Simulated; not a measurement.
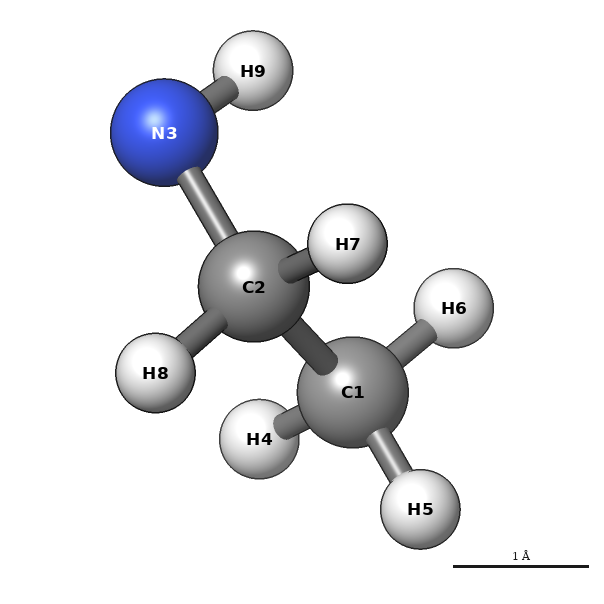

(Drawn from a calculation with the program.)

Orthographic view with a scale bar. State: neutral, doublet. Geometry: moved along internal coordinates away from the minimum.

Write Cartesian coordinates in Å in the frame of the picture: x to the right, y up, z towards the viewer, origin at the mean of the atomic positions.

```xyz
9
C2H6N
C    0.43  -0.64  -0.45
C   -0.31   0.15   0.61
N   -0.98   1.29   0.07
H   -0.27  -0.99  -1.22
H    0.93  -1.51  -0.02
H    1.18  -0.02  -0.94
H    0.39   0.46   1.40
H   -1.04  -0.50   1.13
H   -0.32   1.75  -0.57
```

The run behind this (9 atoms in its input) needed 0.9 s of wall time on 4 threads (processor not recorded). The program was a development build.
